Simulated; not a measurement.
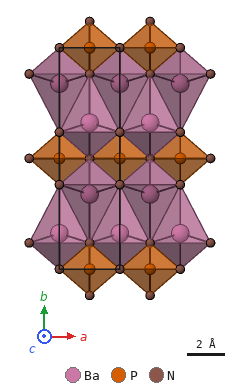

This is the input geometry for a relaxation of crystalline Ba2PN3 (built on the Cu2GeS3-44 type type). A polyhedral model of the conventional cell (2 times the calculation's cell), repeated 2 × 1 × 1 with one cell outlined, seen along the c axis. Lengths and directions refer to the drawn axes.

These are results of an electronic-structure code, DFT, r2SCAN+rVV10, plane waves, PAW, not measurements.

Input
```yaml
crystal:
  lattice:
    - [-1.6466979048, 6.0329345135, 2.6258058709]
    - [1.6466979048, -6.0329345135, 2.6258058709]
    - [1.6466979048, 6.0329345135, -2.6258058709]
  atoms:
    - { symbol: Ba, position: [0.3884711111, 0.2264247382, 0.1620463729] }
    - { symbol: Ba, position: [0.0643783653, 0.2264247382, 0.8379536271] }
    - { symbol: P, position: [0.7262499337, 0.2262499337, 0.5] }
    - { symbol: "N", position: [0.4655043739, 0.0840343377, 0.3814700362] }
    - { symbol: "N", position: [0.7025643015, 0.0840343377, 0.6185299638] }
    - { symbol: "N", position: [-0.0881700956, -0.0881700956, 0.0] }
kpoints:
  mp_grid: { grid: [8, 8, 8] }
hamiltonian:
  xc: r2scan
  dispersion: rvv10
scf:
  occupations: { method: fermi_dirac, width: 0.03 }
relax:
  f_tol: 0.01
  cell: {}
  max_steps: 120
```

Launched with:
```bash
dft run input.yaml --threads 2 --pin off --max-ram 2211MiB --backend cpu --events-out ev --progress --plain --runs-dir out
```

**Where does the relaxation end?**

The largest moves relative to the cell, 0.014 Å, are those of N4 and N5. N5 goes along [0 −2 3]. By element the largest moves are N 0.014 Å, Ba 0.008 Å, P 0.007 Å. Cell: a 3.293 → 3.300 Å (+0.2 %), b 12.066 → 12.127 Å (+0.5 %), c 5.252 → 5.273 Å (+0.4 %). Volume +1.1 %. Among the contacts that change: Ba1–N4 2.751 → 2.776 Å, Ba1–N5 2.552 → 2.573 Å, P3–N6 1.913 → 1.925 Å, P3–N4 1.613 → 1.604 Å. The space group stays Imm2 (No. 44). Over 4 accepted moves (6 points after the start) the energy falls by 1.7 meV per atom. The largest force component goes from 0.39 to 0.0082 eV/Å. Pressure: 0.66 GPa at the start and −0.01 GPa at the end. The line search rejected the trial step at point 1 of the run. The SCF was repeated once at an unchanged geometry on a basis and grid sized afresh for the cell, which shifted the energy by less than 0.05 meV per atom at most.

The structure at the end:

```
CELL_PARAMETERS angstrom
-1.65003 6.06345 2.63639
1.65003 -6.06345 2.63639
1.65003 6.06345 -2.63639
ATOMIC_POSITIONS crystal
Ba 0.38675 0.22505 0.16169
Ba 0.06336 0.22505 0.83831
P 0.72492 0.22492 0.50000
N 0.46800 0.08555 0.38245
N 0.70310 0.08555 0.61755
N 0.91287 0.91287 0.00000
```

Timing: the r2SCAN+rVV10 relaxation behind this (6 atoms in its input) took 6.2 min on 2 threads of AMD EPYC (Zen 3), with a peak memory of 0.85 GiB. The host was shared, and the program was a development build.
